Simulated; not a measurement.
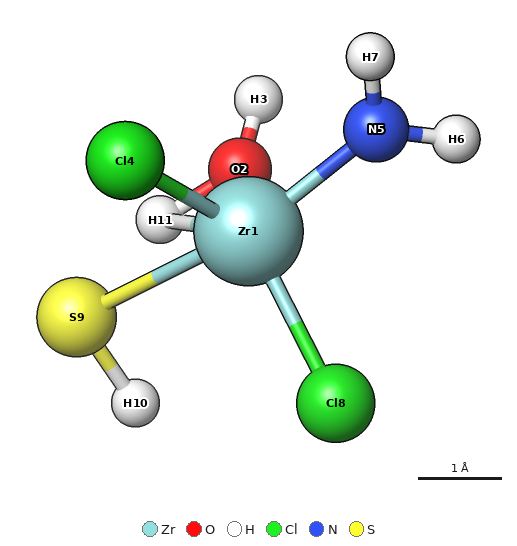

The structure as given in the input (ball-and-stick view, seen at a tilt; atoms are numbered from 1 in the order of the input). Sticks mark near contacts.

# ZrNH$_{5}$SCl$_{2}$O: molecular dynamics (part 1 of 4)

ZrNH$_{5}$SCl$_{2}$O, computed with RKS PBE-D4/def2-SVP.

It belongs to a series of runs on one base structure; here: dynamics from the highest image of the converged band. Figures and captions count atoms from 1; the log counts them from 0 in places.

**The input**
```yaml
crystal:
  periodic: [false, false, false]
  atoms:
    - { symbol: Zr, position_ang: [0.150971, -0.322893, -0.20761] }
    - { symbol: O, position_ang: [-0.188146, -0.211244, 1.900553] }
    - { symbol: H, position_ang: [-0.346413, 0.520381, 2.526206] }
    - { symbol: Cl, position_ang: [2.200895, 0.474224, -1.053696] }
    - { symbol: "N", position_ang: [-0.930766, 1.372582, -0.486935] }
    - { symbol: H, position_ang: [-1.954453, 1.462037, -0.455814] }
    - { symbol: H, position_ang: [-0.530501, 2.307053, -0.639135] }
    - { symbol: Cl, position_ang: [-1.195992, -1.872876, -1.38379] }
    - { symbol: S, position_ang: [1.447039, -2.303378, 1.268625] }
    - { symbol: H, position_ang: [0.417451, -3.194317, 1.211145] }
    - { symbol: H, position_ang: [0.533712, -1.11277, 2.100553] }
basis:
  gaussian: { orbitals: def2-SVP }
hamiltonian:
  xc: pbe
  dispersion: d4
md:
  timestep: 0.5
  n_steps: 200
  ensemble: nve
  temperature: 300.0
  initial_velocities: maxwell_boltzmann
  seed: 3791
```

Hardware: 4 threads of Arm Neoverse V2, 24 GiB of memory available, shared host.

Command:
```bash
dft run input.yaml --threads 4 --pin off --max-ram 5120MiB --backend cpu --events-out ev --progress --plain --runs-dir out
```

**The program's output**
```
Engine: dft, aarch64-unknown-linux-gnu
Functional definition: PBE
  parameter kappa = 0.804
  parameter beta = 0.06672455060314922
  exchange = pbe_x(kappa = kappa, mu = beta*pi^2/3)
  correlation = pbe_c(beta = beta)
1478 factors; their error is unknown
mean field evaluation 1: about -40740.5550 eV, gradient 8.3e1 eV
mean field evaluation 2: about -40616.5654 eV, gradient 2.3e2 eV
mean field evaluation 4: about -40751.6853 eV, gradient 3.1e1 eV
mean field evaluation 8: about -40754.2428 eV, gradient 5.4e-1 eV
mean field evaluation 16: about -40754.1775 eV, gradient 1.5e-3 eV
mean field -40754.17751545 eV, -1497.6883995193 hartree, gradient 5.1e-5 eV, S^2 0.000000; 0 other end points of the search recorded, 0 dependent functions left out
the calculation of the forces begins
reference -40754.17760823 eV, -1497.6884029286 hartree; 41, 41 occupied and 97, 97 virtual orbitals, 1478 factors
md step     0: t =     0.00 fs  T =   300.0 K  F+E_penalty+E_count = -40754.53445144 eV  E_kin = 0.349002 eV  conserved = -40754.18544944 eV  (31 SCF iters)
these checks for a lower state are left out or cut short: starts, cluster_reference, orbital_swaps, neighbouring_geometries, increment
1478 factors; their error is unknown
mean field -40754.17534120 eV, -1497.6883196169 hartree, gradient 2.4e-5 eV, S^2 0.000000; 0 other end points of the search recorded, 0 dependent functions left out
the calculation of the forces begins
reference -40754.17543397 eV, -1497.6883230263 hartree; 41, 41 occupied and 97, 97 virtual orbitals, 1478 factors
md step     1: t =     0.50 fs  T =   298.3 K  F+E_penalty+E_count = -40754.53244308 eV  E_kin = 0.347054 eV  conserved = -40754.18538929 eV  (31 SCF iters, 3 dispersion substeps)
[... from here on the SCF iterations and repeated set-up lines of each step are left out, up to the last step ...]
md step     2: t =     1.00 fs  T =   293.7 K  F+E_penalty+E_count = -40754.52696487 eV  E_kin = 0.341681 eV  conserved = -40754.18528392 eV  (31 SCF iters, 3 dispersion substeps)
md step     3: t =     1.50 fs  T =   287.5 K  F+E_penalty+E_count = -40754.51958316 eV  E_kin = 0.334409 eV  conserved = -40754.18517440 eV  (31 SCF iters, 3 dispersion substeps)
md step     4: t =     2.00 fs  T =   281.0 K  F+E_penalty+E_count = -40754.51195498 eV  E_kin = 0.326849 eV  conserved = -40754.18510577 eV  (31 SCF iters, 3 dispersion substeps)
md step     5: t =     2.50 fs  T =   275.1 K  F+E_penalty+E_count = -40754.50514366 eV  E_kin = 0.320042 eV  conserved = -40754.18510188 eV  (31 SCF iters, 3 dispersion substeps)
md step     6: t =     3.00 fs  T =   270.0 K  F+E_penalty+E_count = -40754.49925579 eV  E_kin = 0.314104 eV  conserved = -40754.18515144 eV  (31 SCF iters, 3 dispersion substeps)
md step     7: t =     3.50 fs  T =   265.1 K  F+E_penalty+E_count = -40754.49360073 eV  E_kin = 0.308383 eV  conserved = -40754.18521731 eV  (31 SCF iters, 3 dispersion substeps)
md step     8: t =     4.00 fs  T =   259.6 K  F+E_penalty+E_count = -40754.48724397 eV  E_kin = 0.301985 eV  conserved = -40754.18525924 eV  (31 SCF iters, 3 dispersion substeps)
md step     9: t =     4.50 fs  T =   253.0 K  F+E_penalty+E_count = -40754.47961014 eV  E_kin = 0.294355 eV  conserved = -40754.18525558 eV  (31 SCF iters, 3 dispersion substeps)
md step    10: t =     5.00 fs  T =   245.5 K  F+E_penalty+E_count = -40754.47081448 eV  E_kin = 0.285604 eV  conserved = -40754.18521006 eV  (31 SCF iters, 3 dispersion substeps)
md step    11: t =     5.50 fs  T =   237.6 K  F+E_penalty+E_count = -40754.46160957 eV  E_kin = 0.276464 eV  conserved = -40754.18514511 eV  (31 SCF iters, 3 dispersion substeps)
md step    12: t =     6.00 fs  T =   230.3 K  F+E_penalty+E_count = -40754.45303900 eV  E_kin = 0.267950 eV  conserved = -40754.18508929 eV  (30 SCF iters, 3 dispersion substeps)
md step    13: t =     6.50 fs  T =   224.3 K  F+E_penalty+E_count = -40754.44598822 eV  E_kin = 0.260922 eV  conserved = -40754.18506607 eV  (31 SCF iters, 3 dispersion substeps)
md step    14: t =     7.00 fs  T =   219.8 K  F+E_penalty+E_count = -40754.44081333 eV  E_kin = 0.255727 eV  conserved = -40754.18508643 eV  (31 SCF iters, 3 dispersion substeps)
md step    15: t =     7.50 fs  T =   216.6 K  F+E_penalty+E_count = -40754.43716847 eV  E_kin = 0.252023 eV  conserved = -40754.18514584 eV  (31 SCF iters, 3 dispersion substeps)
md step    16: t =     8.00 fs  T =   213.9 K  F+E_penalty+E_count = -40754.43408256 eV  E_kin = 0.248858 eV  conserved = -40754.18522501 eV  (31 SCF iters, 3 dispersion substeps)
md step    17: t =     8.50 fs  T =   210.6 K  F+E_penalty+E_count = -40754.43027180 eV  E_kin = 0.244977 eV  conserved = -40754.18529477 eV  (31 SCF iters, 3 dispersion substeps)
md step    18: t =     9.00 fs  T =   205.7 K  F+E_penalty+E_count = -40754.42460408 eV  E_kin = 0.239278 eV  conserved = -40754.18532597 eV  (31 SCF iters, 3 dispersion substeps)
md step    19: t =     9.50 fs  T =   198.8 K  F+E_penalty+E_count = -40754.41655595 eV  E_kin = 0.231253 eV  conserved = -40754.18530255 eV  (31 SCF iters, 3 dispersion substeps)
md step    20: t =    10.00 fs  T =   190.2 K  F+E_penalty+E_count = -40754.40645754 eV  E_kin = 0.221225 eV  conserved = -40754.18523276 eV  (32 SCF iters, 3 dispersion substeps)
md step    21: t =    10.50 fs  T =   180.7 K  F+E_penalty+E_count = -40754.39536344 eV  E_kin = 0.210215 eV  conserved = -40754.18514832 eV  (31 SCF iters, 3 dispersion substeps)
md step    22: t =    11.00 fs  T =   171.5 K  F+E_penalty+E_count = -40754.38456280 eV  E_kin = 0.199473 eV  conserved = -40754.18508992 eV  (31 SCF iters, 3 dispersion substeps)
md step    23: t =    11.50 fs  T =   163.2 K  F+E_penalty+E_count = -40754.37496183 eV  E_kin = 0.189878 eV  conserved = -40754.18508344 eV  (31 SCF iters, 3 dispersion substeps)
md step    24: t =    12.00 fs  T =   156.1 K  F+E_penalty+E_count = -40754.36668916 eV  E_kin = 0.181564 eV  conserved = -40754.18512486 eV  (32 SCF iters, 3 dispersion substeps)
md step    25: t =    12.50 fs  T =   149.5 K  F+E_penalty+E_count = -40754.35915025 eV  E_kin = 0.173966 eV  conserved = -40754.18518427 eV  (32 SCF iters, 3 dispersion substeps)
md step    26: t =    13.00 fs  T =   142.9 K  F+E_penalty+E_count = -40754.35147411 eV  E_kin = 0.166249 eV  conserved = -40754.18522506 eV  (32 SCF iters, 3 dispersion substeps)
md step    27: t =    13.50 fs  T =   135.7 K  F+E_penalty+E_count = -40754.34306790 eV  E_kin = 0.157844 eV  conserved = -40754.18522402 eV  (32 SCF iters, 3 dispersion substeps)
md step    28: t =    14.00 fs  T =   127.9 K  F+E_penalty+E_count = -40754.33397602 eV  E_kin = 0.148796 eV  conserved = -40754.18518027 eV  (32 SCF iters, 3 dispersion substeps)
md step    29: t =    14.50 fs  T =   120.2 K  F+E_penalty+E_count = -40754.32489890 eV  E_kin = 0.139787 eV  conserved = -40754.18511215 eV  (32 SCF iters, 3 dispersion substeps)
md step    30: t =    15.00 fs  T =   113.4 K  F+E_penalty+E_count = -40754.31691463 eV  E_kin = 0.131868 eV  conserved = -40754.18504634 eV  (32 SCF iters, 3 dispersion substeps)
md step    31: t =    15.50 fs  T =   108.4 K  F+E_penalty+E_count = -40754.31106254 eV  E_kin = 0.126056 eV  conserved = -40754.18500704 eV  (32 SCF iters, 3 dispersion substeps)
md step    32: t =    16.00 fs  T =   105.7 K  F+E_penalty+E_count = -40754.30796239 eV  E_kin = 0.122954 eV  conserved = -40754.18500794 eV  (31 SCF iters, 3 dispersion substeps)
md step    33: t =    16.50 fs  T =   105.3 K  F+E_penalty+E_count = -40754.30759869 eV  E_kin = 0.122551 eV  conserved = -40754.18504796 eV  (32 SCF iters, 3 dispersion substeps)
md step    34: t =    17.00 fs  T =   106.8 K  F+E_penalty+E_count = -40754.30933656 eV  E_kin = 0.124224 eV  conserved = -40754.18511225 eV  (32 SCF iters, 3 dispersion substeps)
md step    35: t =    17.50 fs  T =   109.2 K  F+E_penalty+E_count = -40754.31216117 eV  E_kin = 0.126985 eV  conserved = -40754.18517588 eV  (33 SCF iters, 3 dispersion substeps)
md step    36: t =    18.00 fs  T =   111.6 K  F+E_penalty+E_count = -40754.31506839 eV  E_kin = 0.129855 eV  conserved = -40754.18521348 eV  (33 SCF iters, 3 dispersion substeps)
md step    37: t =    18.50 fs  T =   113.7 K  F+E_penalty+E_count = -40754.31746053 eV  E_kin = 0.132250 eV  conserved = -40754.18521025 eV  (33 SCF iters, 3 dispersion substeps)
md step    38: t =    19.00 fs  T =   115.4 K  F+E_penalty+E_count = -40754.31937084 eV  E_kin = 0.134200 eV  conserved = -40754.18517117 eV  (33 SCF iters, 3 dispersion substeps)
md step    39: t =    19.50 fs  T =   117.1 K  F+E_penalty+E_count = -40754.32138198 eV  E_kin = 0.136261 eV  conserved = -40754.18512086 eV  (32 SCF iters, 3 dispersion substeps)
md step    40: t =    20.00 fs  T =   119.6 K  F+E_penalty+E_count = -40754.32424605 eV  E_kin = 0.139155 eV  conserved = -40754.18509148 eV  (33 SCF iters, 3 dispersion substeps)
md step    41: t =    20.50 fs  T =   123.2 K  F+E_penalty+E_count = -40754.32839372 eV  E_kin = 0.143289 eV  conserved = -40754.18510470 eV  (32 SCF iters, 3 dispersion substeps)
md step    42: t =    21.00 fs  T =   127.6 K  F+E_penalty+E_count = -40754.33360898 eV  E_kin = 0.148451 eV  conserved = -40754.18515848 eV  (32 SCF iters, 3 dispersion substeps)
md step    43: t =    21.50 fs  T =   132.2 K  F+E_penalty+E_count = -40754.33906162 eV  E_kin = 0.153833 eV  conserved = -40754.18522881 eV  (32 SCF iters, 3 dispersion substeps)
md step    44: t =    22.00 fs  T =   136.2 K  F+E_penalty+E_count = -40754.34367611 eV  E_kin = 0.158393 eV  conserved = -40754.18528314 eV  (32 SCF iters, 3 dispersion substeps)
md step    45: t =    22.50 fs  T =   138.7 K  F+E_penalty+E_count = -40754.34663483 eV  E_kin = 0.161339 eV  conserved = -40754.18529605 eV  (31 SCF iters, 3 dispersion substeps)
md step    46: t =    23.00 fs  T =   139.7 K  F+E_penalty+E_count = -40754.34776900 eV  E_kin = 0.162509 eV  conserved = -40754.18526043 eV  (31 SCF iters, 3 dispersion substeps)
md step    47: t =    23.50 fs  T =   139.7 K  F+E_penalty+E_count = -40754.34766963 eV  E_kin = 0.162481 eV  conserved = -40754.18518881 eV  (31 SCF iters, 3 dispersion substeps)
md step    48: t =    24.00 fs  T =   139.6 K  F+E_penalty+E_count = -40754.34749038 eV  E_kin = 0.162383 eV  conserved = -40754.18510746 eV  (31 SCF iters, 3 dispersion substeps)
md step    49: t =    24.50 fs  T =   140.5 K  F+E_penalty+E_count = -40754.34853446 eV  E_kin = 0.163489 eV  conserved = -40754.18504578 eV  (31 SCF iters, 3 dispersion substeps)
md step    50: t =    25.00 fs  T =   143.4 K  F+E_penalty+E_count = -40754.35179166 eV  E_kin = 0.166766 eV  conserved = -40754.18502520 eV  (31 SCF iters, 3 dispersion substeps)
md step    51: t =    25.50 fs  T =   148.3 K  F+E_penalty+E_count = -40754.35760184 eV  E_kin = 0.172551 eV  conserved = -40754.18505097 eV  (31 SCF iters, 3 dispersion substeps)
md step    52: t =    26.00 fs  T =   155.1 K  F+E_penalty+E_count = -40754.36557262 eV  E_kin = 0.180463 eV  conserved = -40754.18510995 eV  (31 SCF iters, 3 dispersion substeps)
md step    53: t =    26.50 fs  T =   163.0 K  F+E_penalty+E_count = -40754.37478412 eV  E_kin = 0.189608 eV  conserved = -40754.18517572 eV  (31 SCF iters, 3 dispersion substeps)
md step    54: t =    27.00 fs  T =   171.0 K  F+E_penalty+E_count = -40754.38419979 eV  E_kin = 0.198980 eV  conserved = -40754.18521975 eV  (31 SCF iters, 3 dispersion substeps)
md step    55: t =    27.50 fs  T =   178.7 K  F+E_penalty+E_count = -40754.39310754 eV  E_kin = 0.207883 eV  conserved = -40754.18522497 eV  (31 SCF iters, 3 dispersion substeps)
md step    56: t =    28.00 fs  T =   185.8 K  F+E_penalty+E_count = -40754.40138306 eV  E_kin = 0.216188 eV  conserved = -40754.18519494 eV  (31 SCF iters, 3 dispersion substeps)
md step    57: t =    28.50 fs  T =   192.8 K  F+E_penalty+E_count = -40754.40943758 eV  E_kin = 0.224285 eV  conserved = -40754.18515234 eV  (31 SCF iters, 3 dispersion substeps)
md step    58: t =    29.00 fs  T =   200.1 K  F+E_penalty+E_count = -40754.41787674 eV  E_kin = 0.232751 eV  conserved = -40754.18512599 eV  (31 SCF iters, 3 dispersion substeps)
md step    59: t =    29.50 fs  T =   208.0 K  F+E_penalty+E_count = -40754.42706726 eV  E_kin = 0.241933 eV  conserved = -40754.18513428 eV  (31 SCF iters, 3 dispersion substeps)
md step    60: t =    30.00 fs  T =   216.3 K  F+E_penalty+E_count = -40754.43685862 eV  E_kin = 0.251682 eV  conserved = -40754.18517678 eV  (31 SCF iters, 3 dispersion substeps)
md step    61: t =    30.50 fs  T =   224.7 K  F+E_penalty+E_count = -40754.44659021 eV  E_kin = 0.261353 eV  conserved = -40754.18523760 eV  (31 SCF iters, 3 dispersion substeps)
md step    62: t =    31.00 fs  T =   232.1 K  F+E_penalty+E_count = -40754.45533604 eV  E_kin = 0.270040 eV  conserved = -40754.18529571 eV  (33 SCF iters, 3 dispersion substeps)
md step    63: t =    31.50 fs  T =   238.0 K  F+E_penalty+E_count = -40754.46223283 eV  E_kin = 0.276899 eV  conserved = -40754.18533397 eV  (31 SCF iters, 3 dispersion substeps)
md step    64: t =    32.00 fs  T =   241.9 K  F+E_penalty+E_count = -40754.46674904 eV  E_kin = 0.281405 eV  conserved = -40754.18534398 eV  (31 SCF iters, 3 dispersion substeps)
md step    65: t =    32.50 fs  T =   243.7 K  F+E_penalty+E_count = -40754.46881410 eV  E_kin = 0.283487 eV  conserved = -40754.18532691 eV  (31 SCF iters, 3 dispersion substeps)
md step    66: t =    33.00 fs  T =   243.7 K  F+E_penalty+E_count = -40754.46878782 eV  E_kin = 0.283495 eV  conserved = -40754.18529304 eV  (31 SCF iters, 3 dispersion substeps)
md step    67: t =    33.50 fs  T =   242.4 K  F+E_penalty+E_count = -40754.46729189 eV  E_kin = 0.282035 eV  conserved = -40754.18525691 eV  (31 SCF iters, 3 dispersion substeps)
md step    68: t =    34.00 fs  T =   240.5 K  F+E_penalty+E_count = -40754.46497411 eV  E_kin = 0.279742 eV  conserved = -40754.18523195 eV  (31 SCF iters, 3 dispersion substeps)
md step    69: t =    34.50 fs  T =   238.2 K  F+E_penalty+E_count = -40754.46229827 eV  E_kin = 0.277075 eV  conserved = -40754.18522328 eV  (31 SCF iters, 3 dispersion substeps)
md step    70: t =    35.00 fs  T =   235.7 K  F+E_penalty+E_count = -40754.45945582 eV  E_kin = 0.274229 eV  conserved = -40754.18522680 eV  (31 SCF iters, 3 dispersion substeps)
md step    71: t =    35.50 fs  T =   233.1 K  F+E_penalty+E_count = -40754.45643716 eV  E_kin = 0.271208 eV  conserved = -40754.18522886 eV  (31 SCF iters, 3 dispersion substeps)
md step    72: t =    36.00 fs  T =   230.4 K  F+E_penalty+E_count = -40754.45323758 eV  E_kin = 0.268022 eV  conserved = -40754.18521522 eV  (31 SCF iters, 3 dispersion substeps)
md step    73: t =    36.50 fs  T =   227.7 K  F+E_penalty+E_count = -40754.45007609 eV  E_kin = 0.264896 eV  conserved = -40754.18517973 eV  (31 SCF iters, 3 dispersion substeps)
md step    74: t =    37.00 fs  T =   225.5 K  F+E_penalty+E_count = -40754.44747778 eV  E_kin = 0.262345 eV  conserved = -40754.18513278 eV  (31 SCF iters, 3 dispersion substeps)
md step    75: t =    37.50 fs  T =   224.4 K  F+E_penalty+E_count = -40754.44611577 eV  E_kin = 0.261019 eV  conserved = -40754.18509699 eV  (31 SCF iters, 3 dispersion substeps)
md step    76: t =    38.00 fs  T =   224.7 K  F+E_penalty+E_count = -40754.44647301 eV  E_kin = 0.261380 eV  conserved = -40754.18509284 eV  (31 SCF iters, 3 dispersion substeps)
md step    77: t =    38.50 fs  T =   226.4 K  F+E_penalty+E_count = -40754.44853818 eV  E_kin = 0.263414 eV  conserved = -40754.18512401 eV  (31 SCF iters, 3 dispersion substeps)
md step    78: t =    39.00 fs  T =   229.2 K  F+E_penalty+E_count = -40754.45175636 eV  E_kin = 0.266582 eV  conserved = -40754.18517460 eV  (31 SCF iters, 3 dispersion substeps)
md step    79: t =    39.50 fs  T =   232.1 K  F+E_penalty+E_count = -40754.45527427 eV  E_kin = 0.270054 eV  conserved = -40754.18522047 eV  (31 SCF iters, 3 dispersion substeps)
md step    80: t =    40.00 fs  T =   234.7 K  F+E_penalty+E_count = -40754.45830710 eV  E_kin = 0.273060 eV  conserved = -40754.18524680 eV  (31 SCF iters, 3 dispersion substeps)
md step    81: t =    40.50 fs  T =   236.5 K  F+E_penalty+E_count = -40754.46038817 eV  E_kin = 0.275136 eV  conserved = -40754.18525209 eV  (31 SCF iters, 3 dispersion substeps)
md step    82: t =    41.00 fs  T =   237.4 K  F+E_penalty+E_count = -40754.46140799 eV  E_kin = 0.276163 eV  conserved = -40754.18524455 eV  (31 SCF iters, 3 dispersion substeps)
md step    83: t =    41.50 fs  T =   237.5 K  F+E_penalty+E_count = -40754.46149613 eV  E_kin = 0.276262 eV  conserved = -40754.18523412 eV  (32 SCF iters, 3 dispersion substeps)
md step    84: t =    42.00 fs  T =   236.9 K  F+E_penalty+E_count = -40754.46086067 eV  E_kin = 0.275632 eV  conserved = -40754.18522843 eV  (32 SCF iters, 3 dispersion substeps)
md step    85: t =    42.50 fs  T =   235.9 K  F+E_penalty+E_count = -40754.45965326 eV  E_kin = 0.274421 eV  conserved = -40754.18523260 eV  (32 SCF iters, 3 dispersion substeps)
md step    86: t =    43.00 fs  T =   234.3 K  F+E_penalty+E_count = -40754.45787503 eV  E_kin = 0.272626 eV  conserved = -40754.18524898 eV  (32 SCF iters, 3 dispersion substeps)
md step    87: t =    43.50 fs  T =   232.1 K  F+E_penalty+E_count = -40754.45533097 eV  E_kin = 0.270055 eV  conserved = -40754.18527574 eV  (32 SCF iters, 3 dispersion substeps)
md step    88: t =    44.00 fs  T =   229.0 K  F+E_penalty+E_count = -40754.45165838 eV  E_kin = 0.266354 eV  conserved = -40754.18530455 eV  (32 SCF iters, 3 dispersion substeps)
md step    89: t =    44.50 fs  T =   224.5 K  F+E_penalty+E_count = -40754.44645803 eV  E_kin = 0.261136 eV  conserved = -40754.18532190 eV  (32 SCF iters, 3 dispersion substeps)
md step    90: t =    45.00 fs  T =   218.5 K  F+E_penalty+E_count = -40754.43950662 eV  E_kin = 0.254193 eV  conserved = -40754.18531400 eV  (32 SCF iters, 3 dispersion substeps)
md step    91: t =    45.50 fs  T =   211.2 K  F+E_penalty+E_count = -40754.43095929 eV  E_kin = 0.245682 eV  conserved = -40754.18527709 eV  (32 SCF iters, 3 dispersion substeps)
md step    92: t =    46.00 fs  T =   203.0 K  F+E_penalty+E_count = -40754.42139871 eV  E_kin = 0.236175 eV  conserved = -40754.18522322 eV  (32 SCF iters, 3 dispersion substeps)
md step    93: t =    46.50 fs  T =   194.7 K  F+E_penalty+E_count = -40754.41164509 eV  E_kin = 0.226469 eV  conserved = -40754.18517624 eV  (33 SCF iters, 3 dispersion substeps)
md step    94: t =    47.00 fs  T =   186.7 K  F+E_penalty+E_count = -40754.40239847 eV  E_kin = 0.217242 eV  conserved = -40754.18515604 eV  (34 SCF iters, 3 dispersion substeps)
md step    95: t =    47.50 fs  T =   179.5 K  F+E_penalty+E_count = -40754.39394728 eV  E_kin = 0.208784 eV  conserved = -40754.18516294 eV  (32 SCF iters, 3 dispersion substeps)
md step    96: t =    48.00 fs  T =   172.8 K  F+E_penalty+E_count = -40754.38617169 eV  E_kin = 0.200996 eV  conserved = -40754.18517617 eV  (33 SCF iters, 3 dispersion substeps)
md step    97: t =    48.50 fs  T =   166.5 K  F+E_penalty+E_count = -40754.37885592 eV  E_kin = 0.193685 eV  conserved = -40754.18517058 eV  (33 SCF iters, 3 dispersion substeps)
```

Timing: the PBE-D4/def2-SVP dynamics run behind this (11 atoms in its input) took 6.2 min of wall time on 4 threads of Arm Neoverse V2. The machine was shared, and the program was a development build.
